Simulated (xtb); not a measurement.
# C4H10Al− (SMILES C=CC[CH2][AlH3-]): GFN2-xTB

Aim: the vertical singlet–triplet gap of C4H10Al− at GFN2-xTB, from 2 runs. 

The results are computed with xtb 6.7.1.

4 further runs of the same task are left out: 4 set aside as unsound or not needed.

### 1 The molecule

C4H10Al−: 15 atoms, total charge -1, spin state singlet. As SMILES, `C=CC[CH2][AlH3-]`. The shape comes from GFN2-xTB, which is rough for such elements, and wasn't checked as a minimum. This is one conformer, not always the lowest.

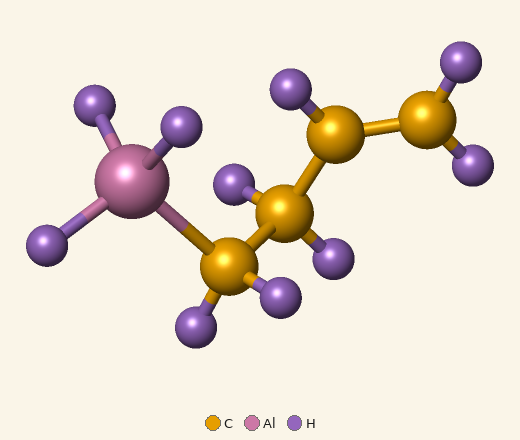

Viewed from a chosen angle; carbon amber, aluminium pink, hydrogen purple.

### 2 Energy and forces at GFN2-xTB

xtb.inp

```
$chrg -1
$spin 0
$end
```

input.xyz

```xyz
15
start
C     -2.14668000    -0.10445000     1.28312000
C     -0.94084000     0.18728000     0.82836000
C      0.20340000    -0.75494000     0.73848000
C      0.70740000    -0.79245000    -0.71434000
Al     1.35326000     1.06076000    -1.36490000
H     -2.95239000     0.61394000     1.29628000
H     -2.38905000    -1.08758000     1.66355000
H     -0.71404000     1.16865000     0.42921000
H     -0.08457000    -1.74805000     1.12165000
H      1.01602000    -0.37258000     1.36772000
H     -0.10288000    -1.21744000    -1.33302000
H      1.50897000    -1.55237000    -0.76057000
H      2.46882000     0.85394000    -2.51232000
H      0.09747000     1.89940000    -1.95699000
H      1.97513000     1.84588000    -0.08624000
```

Run with:

```bash
$ xtb --grad --gfn2 -I xtb.inp -- input.xyz > run.log
```

The program printed, shortened:

```text
* xtb version 6.7.1
[...]
          :  # basis functions                  36          :
[...]
          :  # electrons                        30          :
[...]
          :  Hamiltonian                  GFN2-xTB          :
[...]
          :  net charge                         -1          :
          :  unpaired electrons                  0          :
[...]
   *** convergence criteria satisfied after 13 iterations ***
[...]
         ::                     SUMMARY                     ::
         :::::::::::::::::::::::::::::::::::::::::::::::::::::
         :: total energy             -14.915921106016 Eh    ::
         :: gradient norm              0.000399050264 Eh/a0 ::
         :: HOMO-LUMO gap              3.129759147770 eV    ::
         ::.................................................::
         :: SCC energy               -15.130974419039 Eh    ::
         :: -> isotropic ES            0.131624004203 Eh    ::
         :: -> anisotropic ES          0.017167940805 Eh    ::
         :: -> anisotropic XC          0.008930749180 Eh    ::
         :: -> dispersion             -0.012503219955 Eh    ::
         :: repulsion energy           0.215053313023 Eh    ::
         :: add. restraining           0.000000000000 Eh    ::
         :: total charge              -1.000000000000 e     ::
         :::::::::::::::::::::::::::::::::::::::::::::::::::::
[...]
        15        2.0000           -0.1787568              -4.8642 (HOMO)
        16                         -0.0637402              -1.7345 (LUMO)
[...]
     #   Z          covCN         q      C6AA      α(0)
     1   6 C        2.836    -0.109    30.741     9.086
     2   6 C        2.891    -0.018    28.446     8.744
     3   6 C        3.817    -0.034    21.175     6.549
     4   6 C        3.648    -0.163    24.049     7.046
     5  13 Al       3.412     0.286    95.228    19.885
     6   1 H        0.926     0.001     3.049     2.731
     7   1 H        0.925     0.003     3.013     2.714
     8   1 H        0.925     0.056     2.243     2.342
     9   1 H        0.923    -0.019     3.418     2.891
    10   1 H        0.924     0.016     2.789     2.611
    11   1 H        0.923    -0.038     3.809     3.052
    12   1 H        0.922    -0.035     3.740     3.024
    13   1 H        0.861    -0.317    25.957     7.981
    14   1 H        0.857    -0.314    25.361     7.890
[...]
     #   Z sym  total        # sym  WBO       # sym  WBO       # sym  WBO
 ---------------------------------------------------------------------------
     1   6 C    3.982 --     2 C    1.954     6 H    0.978     7 H    0.975
     2   6 C    3.985 --     1 C    1.954     3 C    1.041     8 H    0.949
     3   6 C    3.992 --     2 C    1.041     4 C    0.972     9 H    0.972
                            10 H    0.954
     4   6 C    3.796 --     3 C    0.972    11 H    0.953    12 H    0.946
                             5 Al   0.815
     5  13 Al   3.436 --    15 H    0.831    14 H    0.829    13 H    0.825
                             4 C    0.815
     6   1 H    1.000 --     1 C    0.978
     7   1 H    1.000 --     1 C    0.975
     8   1 H    0.997 --     2 C    0.949
     9   1 H    1.000 --     3 C    0.972
    10   1 H    1.000 --     3 C    0.954
[...]
molecular dipole:
                 x           y           z       tot (Debye)
 q only:       -1.885      -1.491       2.065
   full:       -2.003      -1.804       2.210       8.861
molecular quadrupole (traceless):
[...]
          | TOTAL ENERGY              -14.915921106016 Eh   |
          | GRADIENT NORM               0.000399050264 Eh/α |
          | HOMO-LUMO GAP               3.129759147770 eV   |
           -------------------------------------------------
[...]
```

Standard error:

```text
normal termination of xtb
```

It took 0.047 s on 1 thread of Intel Xeon Platinum 8259CL at 2.50GHz (Skylake/Cascade Lake), shared host.

### 3 The triplet, same level

.CHRG

```
-1
```

.UHF

```
2
```

mol.coord

```
$coord
     -4.056637277212     -0.197381893717      2.424745385030  c
     -1.777929927093      0.353907908620      1.565373532595  c
      0.384370293749     -1.426629840525      1.395524948514  c
      1.336792260560     -1.497513467460     -1.349906959865  c
      2.557290775411      2.004545883958     -2.579287187502  al
     -5.579208513084      1.160178456953      2.449614180830  h
     -4.514650198037     -2.055228338620      3.143653894621  h
     -1.349340042028      2.208428435544      0.811089349951  h
     -0.159814138360     -3.303335752152      2.119611307686  h
      1.919999537142     -0.704074159513      2.584616215173  h
     -0.194415023701     -2.300628173164     -2.519042718649  h
      2.851540030277     -2.933554144085     -1.437268998607  h
      4.665393650999      1.613712726863     -4.747596737420  h
      0.184191605367      3.589345801114     -3.698175128631  h
      3.732454760532      3.488207658924     -0.162969980988  h
$end
```

Run with:

```bash
$ xtb mol.coord --gfn2 --grad > xtb.out
```

The program printed, shortened:

```text
* xtb version 6.7.1
[...]
          :  # basis functions                  36          :
[...]
          :  # electrons                        30          :
[...]
          :  Hamiltonian                  GFN2-xTB          :
[...]
          :  net charge                         -1          :
          :  unpaired electrons                  2          :
[...]
   *** convergence criteria satisfied after 48 iterations ***
[...]
         ::                     SUMMARY                     ::
         :::::::::::::::::::::::::::::::::::::::::::::::::::::
         :: total energy             -14.734304664668 Eh    ::
         :: gradient norm              0.257325860452 Eh/a0 ::
         :: HOMO-LUMO gap              0.852942899073 eV    ::
         ::.................................................::
         :: SCC energy               -14.949357977685 Eh    ::
         :: -> isotropic ES            0.125250678290 Eh    ::
         :: -> anisotropic ES          0.017105980609 Eh    ::
         :: -> anisotropic XC          0.007635787972 Eh    ::
         :: -> dispersion             -0.011852286406 Eh    ::
         :: repulsion energy           0.215053313018 Eh    ::
         :: add. restraining           0.000000000000 Eh    ::
         :: total charge              -1.000000000001 e     ::
         :::::::::::::::::::::::::::::::::::::::::::::::::::::
[...]
        16        1.0000           -0.0092409              -0.2515 (HOMO)
        17                          0.0221042               0.6015 (LUMO)
[...]
molecular dipole:
                 x           y           z       tot (Debye)
 q only:       -0.657      -1.584       1.010
   full:       -0.676      -1.903       1.054       5.789
molecular quadrupole (traceless):
[...]
          | TOTAL ENERGY              -14.734304664668 Eh   |
          | GRADIENT NORM               0.257325860452 Eh/α |
          | HOMO-LUMO GAP               0.852942899073 eV   |
           -------------------------------------------------
[...]
```

Standard error:

```text
normal termination of xtb
```

Wall time 0.064 s (1 thread of Intel Xeon Platinum 8259CL at 2.50GHz (Skylake/Cascade Lake), shared host).

### 4 What came out

Level: GFN2-xTB.

```
                                        quantity          value
                           singlet: total energy   -14.91592 Eh
                            singlet: HOMO energy       -4.86 eV
                            singlet: LUMO energy       -1.73 eV
                          singlet: HOMO–LUMO gap        3.13 eV
                      singlet: dispersion energy  -32.83 kJ/mol
               singlet: largest force on an atom     0.010 eV/Å
         singlet: mean polarisability (D4 model)     94.4 bohr³
                           triplet: total energy   -14.73430 Eh
            triplet: HOMO energy (partly filled)       -0.25 eV
                            triplet: LUMO energy        0.60 eV
                      triplet: dispersion energy  -31.12 kJ/mol
               triplet: largest force on an atom     9.385 eV/Å
         triplet: mean polarisability (D4 model)     92.3 bohr³
vertical energy of the triplet above the singlet       4.942 eV
```

In words: The method runs without spin polarisation, so open shells lack the exchange term that lowers high spin: such gaps come out too high and can have the wrong sign. At this shape the triplet lies 4.94 eV (114 kcal/mol) above the singlet. For an anion a state so high probably lies above electron detachment. Mulliken charges (triplet) run from -0.29 on H13 to +0.31 on Al5.
